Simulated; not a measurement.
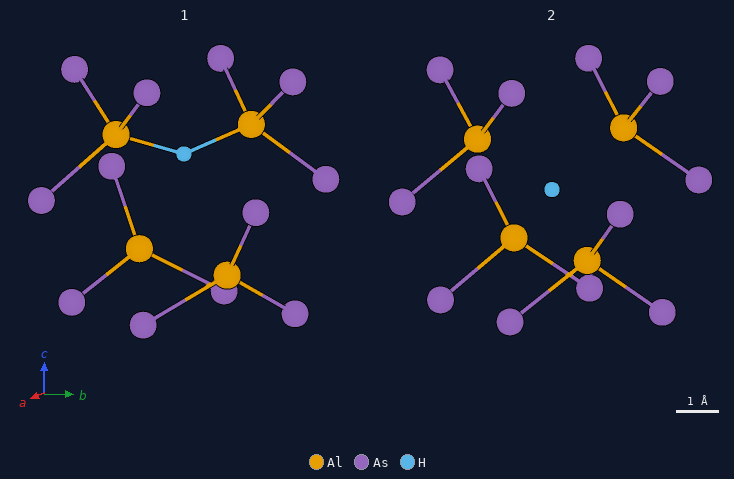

Two geometries of a defect cell of composition Al$_{32}$As$_{31}$H (cell charge +2), drawn at one scale. One is the start of a relaxation, the other its converged end. The picture is a ball-and-stick view of the atoms within 4.2 Å of the atom that moves most (axes of the cell of the calculation (origin shifted)), seen slightly off an axis.

These are results of an electronic-structure code, DFT, PBEsol, PAW, plane waves, not measurements. Set-up: plane-wave cutoff 420 eV; k-point mesh 1 × 1 × 1; mesh shifted by (0.25, 0.25, 0.25); no spin polarisation; atoms relaxed in a fixed cell; force threshold 0.03 eV/Å; at most 80 steps.

### Which one is relaxed?

Structure 1 is the relaxed one. The atom that moves furthest is the H atom (0.88 Å along +c). Largest moves by element: H 0.88 Å, Al 0.60 Å, As 0.18 Å. The lattice vectors keep their values. Some distances before and after: Al–H 2.419 → 1.931 Å, Al–H 2.395 → 1.917 Å, Al–As 2.488 → 2.397 Å, Al–As 2.468 → 2.388 Å. Among the angles between lasting bonds that change: As–Al–As 107.6° → 119.0°, As–Al–As 108.6° → 119.0°, As–Al–As 109.6° → 119.1°. The energy falls by 1.083 eV per cell of the calculation in 10 geometry steps. The largest force component goes from 0.66 to 0.018 eV/Å. The run took 8.5 s on 1 × NVIDIA GB200 with 8 threads of Arm Neoverse-V2, peak memory 2 GiB.

Limits of the set-up: the cell is charged, on a uniform background, and energies carry no finite-size correction.
